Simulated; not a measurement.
## Geometry relaxation of AlIn₃Sb₄ (part 1 of 3)

AlIn₃Sb₄ (Cm, 8 atoms in the cell), computed with DFT, PBE, plane waves, PAW, no spin polarisation.

The structure was built on a prototype by a generator; it need not be a known phase. Figures and captions count atoms from 1; the log counts them from 0 in places.

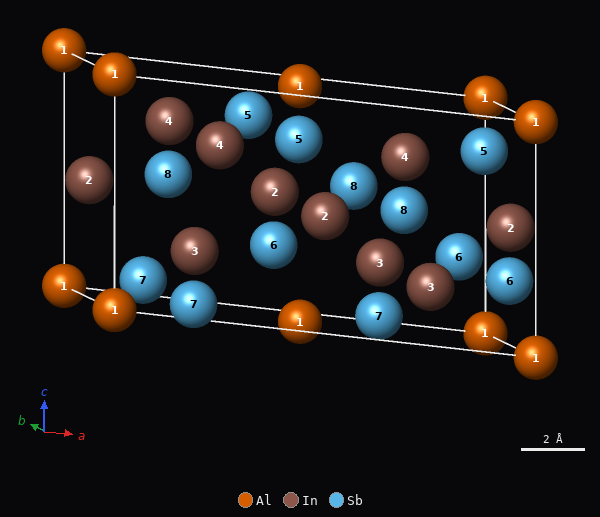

Fig. 1: The starting structure (spheres-only view of the cell 2 times as large as that of the calculation, set on its symmetry axes, seen slightly off an axis; atoms are numbered from 1 in the order of the input). An atom can appear more than once, as a periodic image.

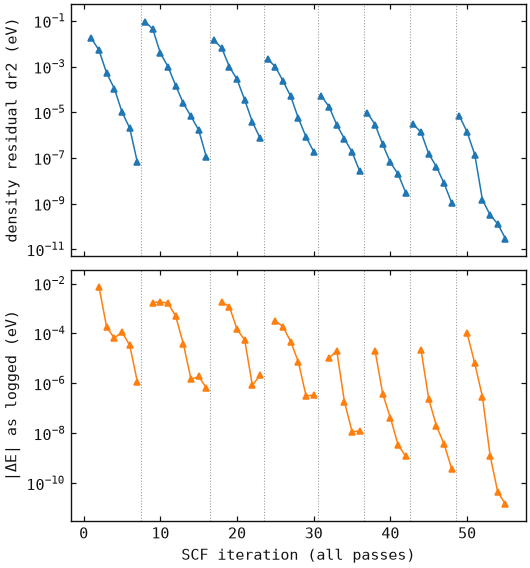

Fig. 2: Convergence of the self-consistent field: density residual dr2 and size of the energy change against the SCF iteration. The dotted lines part the SCF passes of the relaxation: geometry steps, rejected trials and re-solves on a re-selected basis. The 8 passes take 6 to 9 iterations each, 55 in all.

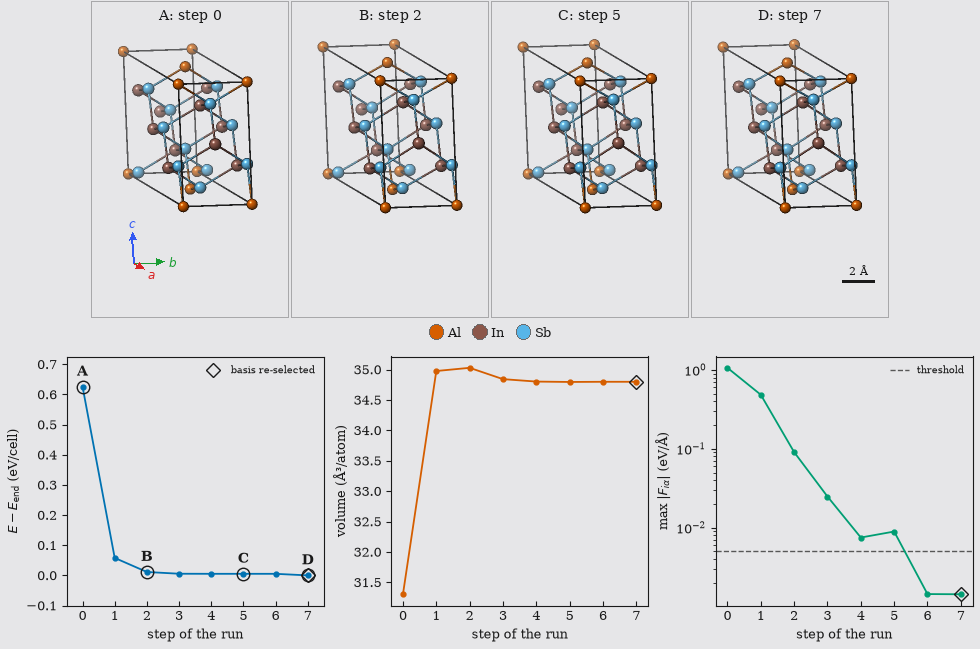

Fig. 3: Frames of the relaxation (ball-and-stick view of the cell 2 times as large as that of the calculation, set on its symmetry axes, seen slightly off an axis) above the curves, on which the letters mark them (the first geometry is step 0 here and step 1 in the log).

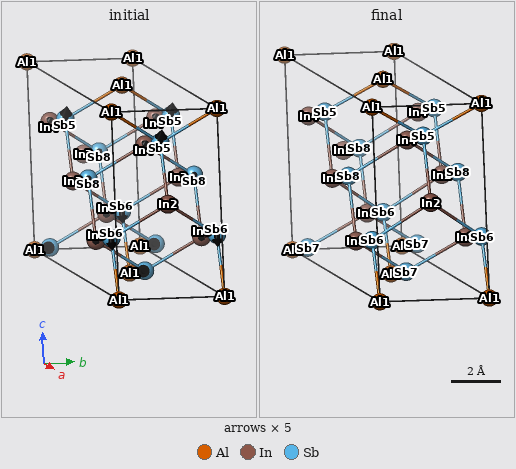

Fig. 4: Before (left) and after (right) the relaxation, at one scale (ball-and-stick view of the cell 2 times as large as that of the calculation, set on its symmetry axes, seen slightly off an axis). The black arrows give the displacements (without the part carried along by the change of the cell), magnified 5 times. After 6 geometry steps the energy has fallen by 0.621 eV per cell of the calculation. Largest force component: 1.1 eV/Å at the start, 0.0014 eV/Å at the end. Pressure: 5.68 GPa at the start and −0.01 GPa at the end. The largest moves relative to the cell, 0.13 Å, are those of Sb5 and Sb7. Largest moves by element: Sb 0.13 Å, In 0.05 Å, Al 0.01 Å. Cell: a 14.782 → 15.312 Å (+3.6 %), b 4.457 → 4.619 Å (+3.6 %), c 7.720 → 7.994 Å (+3.5 %). Volume +11.2 %. Among the contacts that change: In2–Sb5 2.729 → 2.897 Å, In2–Sb6 2.729 → 2.875 Å, In2–Sb8 2.729 → 2.862 Å, In3–Sb7 2.729 → 2.851 Å. Among the angles that change: Al1–Sb5–Al1 109.5° → 114.2°, Sb5–Al1–Sb5 109.5° → 114.2°, Al1–Sb7–In4 109.5° → 113.0°. The space group stays Cm (No. 8). A last SCF at the same geometry on a re-selected plane-wave basis shifts the energy by −5.2 meV per cell of the calculation. (Atoms are counted from 1 in the order of the input.)

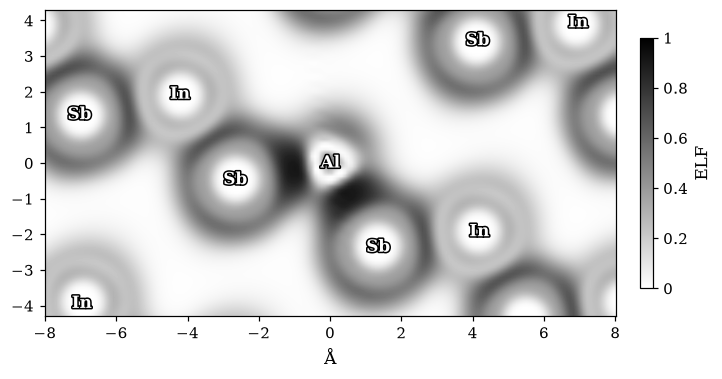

Fig. 5: ELF on the (010) plane of the conventional cell. Atoms in the plane: Al, In and Sb. Al–Sb (2.70 Å): the ELF is about 0.85 at the midpoint. In–Sb (2.86 Å): the ELF peaks at about 0.65 between the atoms. In–Sb (2.87 Å): the ELF peaks at about 0.65 between the atoms. In a PAW calculation such maps are meaningful between the atoms, not at the nuclei.

These pictures come from the run below.

## The input
```yaml
crystal:
  lattice:
    - [7.3911824402, -2.2285253556, 0.0]
    - [7.3911824402, 2.2285253556, 0.0]
    - [-1.3438513528, 0.0, 7.6019712356]
  atoms:
    - { symbol: Al, position: [0.0, 0.0, 0.0] }
    - { symbol: In, position: [0.5, 0.5, 0.5] }
    - { symbol: In, position: [0.25, 0.25, 0.75] }
    - { symbol: In, position: [0.75, 0.75, 0.25] }
    - { symbol: Sb, position: [0.5625, 0.5625, 0.1875] }
    - { symbol: Sb, position: [0.0625, 0.0625, 0.6875] }
    - { symbol: Sb, position: [0.8125, 0.8125, 0.9375] }
    - { symbol: Sb, position: [0.3125, 0.3125, 0.4375] }
kpoints:
  mp_grid: { grid: [6, 6, 4] }
hamiltonian:
  xc: pbe
scf:
  occupations: { method: fermi_dirac, width: 0.02 }
relax:
  f_tol: 0.005
  cell: {}
output:
  write_density: true
  write_potential: true
  elf: true
  volumetric_format: npy
```

Command:
```bash
dft run input.yaml --threads 4 --pin off --max-ram 6451MiB --backend cpu --events-out ev --progress --plain --runs-dir out
```

## The program's output
```
Engine: dft, x86_64-unknown-linux-gnu
Pseudopotentials: kind: paw
Pseudopotential: Al, paw, valence charge 3, recommended cutoff 420 eV (normal), Al.paw
Pseudopotential: In, paw, valence charge 13, recommended cutoff 420 eV (normal), In.paw
Pseudopotential: Sb, paw, valence charge 15, recommended cutoff 420 eV (normal), Sb.paw
Functional definition: PBE
  parameter kappa = 0.804
  parameter beta = 0.06672455060314922
  exchange = pbe_x(kappa = kappa, mu = beta*pi^2/3)
  correlation = pbe_c(beta = beta)
Crystal: 8 atoms, lattice volume = 250.431 Å³
Basis set: ecut = 420 eV, 4917 PW (Γ), exchange–correlation on 108×108×108 points (8 copies of the dense FFT grid, shifted against one another)
Bands: 62, of which v1, the nominal top of the filled ones, is band 51 counted from 1 (50 counted from 0)
Symmetry: 2 space group operations
Space group: Cm (ITA 8), of the structure as read, at distance tolerance 6.3e-5 Å
k-points: 47 of 144 (time reversal used)
Non-local potential: Al, projectors of the file, l = 0: 2, l = 1: 2, l = 2: 1
Non-local potential: In, projectors of the file, l = 0: 2, l = 1: 2, l = 2: 2, l = 3: 2
Non-local potential: Sb, projectors of the file, l = 0: 2, l = 1: 2, l = 2: 2, l = 3: 2
PAW form: soft (Blöchl's): semilocal exchange-correlation on the pseudo side does not see the compensation charge
PAW one-centre angular grid: Al, 110 points (default); XC on 64 Gauss nodes
PAW one-centre angular grid: In, 590 points (default); XC on 64 Gauss nodes
PAW one-centre angular grid: Sb, 590 points (default); XC on 64 Gauss nodes
Initial density: superposition of atomic densities (neutral atoms: chi_scale 0, normalization atom), corrected by the library's trained network
Initial wavefunctions: pseudopotential atomic-orbital guess
Functional: x = pbe(κ = 0.804, μ = 0.2195149727645171), c = pbe(β = 0.06672455060314922)
SCF iter   1: F=—  HF=-43269.402628 eV  |F-HF|=—  |Δ(HF+E_count)|=         —  Δρ=1.76e-3  dr2=1.76e-2  ethr=1.77e-3  ⟨swp⟩=7.4  Hψ=12393  notcnv=0  defer=3
preconditioner: auto → Resta (q_TF=auto, 2.349 Å⁻¹)  ε∞=3.1  [insulator: Δε(μ)=0.451 eV  Ē_g=12.704 eV  σ=0.020 eV  W_gap=1.00  n_scr=54 (ndim 8)  ℏωp=18.5 eV  f_vac=0.070  D(μ)=0.00/eV (n_scr^D=0)  ε∞_Penn≈3.1]
SCF iter   2: F=—  HF=-43269.395445 eV  |F-HF|=—  |Δ(HF+E_count)|=   7.18e-3  Δρ=9.74e-4  dr2=5.19e-3  ethr=1.73e-5  ⟨swp⟩=2.2  Hψ=6083  notcnv=0  defer=234
SCF iter   3: F=—  HF=-43269.395268 eV  |F-HF|=—  |Δ(HF+E_count)|=   1.77e-4  Δρ=4.58e-4  dr2=5.15e-4  ethr=5.09e-6  ⟨swp⟩=2.0  Hψ=5360  notcnv=0  defer=234
SCF iter   4: F=—  HF=-43269.395203 eV  |F-HF|=—  |Δ(HF+E_count)|=   6.53e-5  Δρ=1.78e-4  dr2=1.10e-4  ethr=5.04e-7  ⟨swp⟩=2.0  Hψ=5075  notcnv=0  defer=234
SCF iter   5: F=—  HF=-43269.395317 eV  |F-HF|=—  |Δ(HF+E_count)|=   1.14e-4  Δρ=6.31e-5  dr2=1.03e-5  ethr=1.08e-7  ⟨swp⟩=2.0  Hψ=5077  notcnv=0  defer=234
SCF iter   6: F=—  HF=-43269.395351 eV  |F-HF|=—  |Δ(HF+E_count)|=   3.37e-5  Δρ=2.38e-5  dr2=2.06e-6  ethr=1.01e-8  ⟨swp⟩=2.0  Hψ=5077  notcnv=0  defer=234
SCF iter   7: F=-43269.395352 eV  HF=-43269.395352 eV  |F-HF|=8.95e-8  |Δ(HF+E_count)|=   1.16e-6  Δρ=5.31e-6  dr2=6.58e-8  ethr=9.80e-11  ⟨swp⟩=7.9  Hψ=20868  notcnv=0
SCF 1 converged in 7 iterations: F = -43269.395352 eV  dr2 = 6.58e-8
  greatest PAW one-centre occupation: 0.995 electrons in one spin orbital (limit 2), on the Sb atom at site 7 (counted from 0), in its partial waves of l = 2
relax step   1: F+E_penalty+E_count = -43269.39535183 eV  Δ(F+E_penalty+E_count) = +0.000e0 eV  max|allowed force component| = 1.063e0 eV/Å  Δτ_max = 0.0000 Å  P = +5.685 GPa  Ω = 250.431 Å³  (7 SCF iters, dr2 threshold 1.00e-7 eV, accepted)
Crystal: 8 atoms, lattice volume = 279.806 Å³
Basis set: ecut = 420 eV, 5479 PW (Γ), exchange–correlation on 108×108×108 points (8 copies of the dense FFT grid, shifted against one another)
Initial density: handed on by an earlier stage of this run
Initial wavefunctions: those handed on with the density
iter 1 solved again at ethr=9.27e-5 eV; its pass at ethr=3.10e-3 eV (dr2=9.46e-2 eV) is discarded
SCF iter   1: F=—  HF=-43269.960897 eV  |F-HF|=—  |Δ(HF+E_count)|=         —  Δρ=6.10e-3  dr2=9.38e-2  ethr=9.27e-5  ⟨swp⟩=2.9  Hψ=16388  notcnv=0
preconditioner: auto → Kerker (q_TF=auto, 2.306 Å⁻¹)  [metal: Δε(μ)=0.042 eV  Ē_g=12.236 eV  σ=0.020 eV  W_gap=0.47  n_scr=58 (ndim 8)  ℏωp=17.5 eV  f_vac=0.112  D(μ)=0.32/eV (n_scr^D=0)]
SCF iter   2: F=—  HF=-43269.959180 eV  |F-HF|=—  |Δ(HF+E_count)|=   1.72e-3  Δρ=3.78e-3  dr2=4.50e-2  ethr=9.20e-5  ⟨swp⟩=2.0  Hψ=3317  notcnv=0
SCF iter   3: F=—  HF=-43269.961049 eV  |F-HF|=—  |Δ(HF+E_count)|=   1.87e-3  Δρ=6.70e-4  dr2=3.91e-3  ethr=4.41e-5  ⟨swp⟩=3.1  Hψ=4478  notcnv=0
SCF iter   4: F=—  HF=-43269.962674 eV  |F-HF|=—  |Δ(HF+E_count)|=   1.62e-3  Δρ=3.20e-4  dr2=1.00e-3  ethr=3.83e-6  ⟨swp⟩=2.0  Hψ=4114  notcnv=0
SCF iter   5: F=—  HF=-43269.963169 eV  |F-HF|=—  |Δ(HF+E_count)|=   4.95e-4  Δρ=1.16e-4  dr2=1.48e-4  ethr=9.85e-7  ⟨swp⟩=2.0  Hψ=4129  notcnv=0
SCF iter   6: F=—  HF=-43269.963207 eV  |F-HF|=—  |Δ(HF+E_count)|=   3.80e-5  Δρ=4.66e-5  dr2=2.48e-5  ethr=1.45e-7  ⟨swp⟩=2.0  Hψ=3664  notcnv=0
SCF iter   7: F=—  HF=-43269.963208 eV  |F-HF|=—  |Δ(HF+E_count)|=   1.44e-6  Δρ=2.36e-5  dr2=6.64e-6  ethr=2.43e-8  ⟨swp⟩=2.0  Hψ=4266  notcnv=0
SCF iter   8: F=—  HF=-43269.963210 eV  |F-HF|=—  |Δ(HF+E_count)|=   1.89e-6  Δρ=1.23e-5  dr2=1.68e-6  ethr=6.51e-9  ⟨swp⟩=2.5  Hψ=4018  notcnv=0
SCF iter   9: F=-43269.963211 eV  HF=-43269.963211 eV  |F-HF|=5.10e-8  |Δ(HF+E_count)|=   6.60e-7  Δρ=4.60e-6  dr2=1.11e-7  ethr=7.84e-10  ⟨swp⟩=10.0  Hψ=19366  notcnv=0
SCF 2 converged in 9 iterations: F = -43269.963211 eV  dr2 = 1.11e-7
relax step   2: F+E_penalty+E_count = -43269.96321100 eV  Δ(F+E_penalty+E_count) = -5.679e-1 eV  max|allowed force component| = 4.844e-1 eV/Å  Δτ_max = 0.1950 Å  P = -0.165 GPa  Ω = 279.806 Å³  energy of the carried Pulay correction = -6.307e-3 eV  (9 SCF iters, dr2 threshold 8.00e-7 eV, accepted)
Crystal: 8 atoms, lattice volume = 280.226 Å³
Basis set: ecut = 420 eV, 5483 PW (Γ), exchange–correlation on 108×108×108 points (8 copies of the dense FFT grid, shifted against one another)
iter 1 solved again at ethr=1.34e-5 eV; its pass at ethr=3.10e-3 eV (dr2=1.37e-2 eV) is discarded
SCF iter   1: F=—  HF=-43270.013054 eV  |F-HF|=—  |Δ(HF+E_count)|=         —  Δρ=2.35e-3  dr2=1.40e-2  ethr=1.34e-5  ⟨swp⟩=3.2  Hψ=12964  notcnv=0
preconditioner: auto → Kerker (q_TF=auto, 2.305 Å⁻¹)  [metal: Δε(μ)=0.011 eV  Ē_g=12.242 eV  σ=0.020 eV  W_gap=0.14  n_scr=58 (ndim 8)  ℏωp=17.5 eV  f_vac=0.090  D(μ)=0.39/eV (n_scr^D=0)]
SCF iter   2: F=—  HF=-43270.011258 eV  |F-HF|=—  |Δ(HF+E_count)|=   1.80e-3  Δρ=1.36e-3  dr2=6.64e-3  ethr=1.34e-5  ⟨swp⟩=1.0  Hψ=2914  notcnv=0
SCF iter   3: F=—  HF=-43270.010068 eV  |F-HF|=—  |Δ(HF+E_count)|=   1.19e-3  Δρ=2.21e-4  dr2=9.94e-4  ethr=6.51e-6  ⟨swp⟩=2.1  Hψ=3759  notcnv=0
SCF iter   4: F=—  HF=-43270.009922 eV  |F-HF|=—  |Δ(HF+E_count)|=   1.46e-4  Δρ=1.18e-4  dr2=2.76e-4  ethr=9.74e-7  ⟨swp⟩=2.0  Hψ=3244  notcnv=0
SCF iter   5: F=—  HF=-43270.009867 eV  |F-HF|=—  |Δ(HF+E_count)|=   5.45e-5  Δρ=5.26e-5  dr2=3.51e-5  ethr=2.71e-7  ⟨swp⟩=2.0  Hψ=3410  notcnv=0
SCF iter   6: F=—  HF=-43270.009868 eV  |F-HF|=—  |Δ(HF+E_count)|=   8.27e-7  Δρ=2.28e-5  dr2=3.83e-6  ethr=3.44e-8  ⟨swp⟩=2.0  Hψ=3503  notcnv=0
SCF iter   7: F=-43270.009870 eV  HF=-43270.009870 eV  |F-HF|=4.21e-7  |Δ(HF+E_count)|=   2.14e-6  Δρ=9.59e-6  dr2=7.46e-7  ethr=7.84e-10  ⟨swp⟩=10.0  Hψ=19768  notcnv=0
SCF 3 converged in 7 iterations: F = -43270.009870 eV  dr2 = 7.46e-7
relax step   3: F+E_penalty+E_count = -43270.00987036 eV  Δ(F+E_penalty+E_count) = -4.666e-2 eV  max|allowed force component| = 9.079e-2 eV/Å  Δτ_max = 0.0832 Å  P = -0.242 GPa  Ω = 280.226 Å³  energy of the carried Pulay correction = -6.392e-3 eV  (7 SCF iters, dr2 threshold 8.00e-7 eV, accepted)
```

Run time: the PBE relaxation behind this (8 atoms in its input) took 62 s (wall time) on 4 threads of Intel Xeon 6975P-C (Granite Rapids), with a peak memory of 1.2 GiB. The host was shared, so the time is rough. The program was a development build.
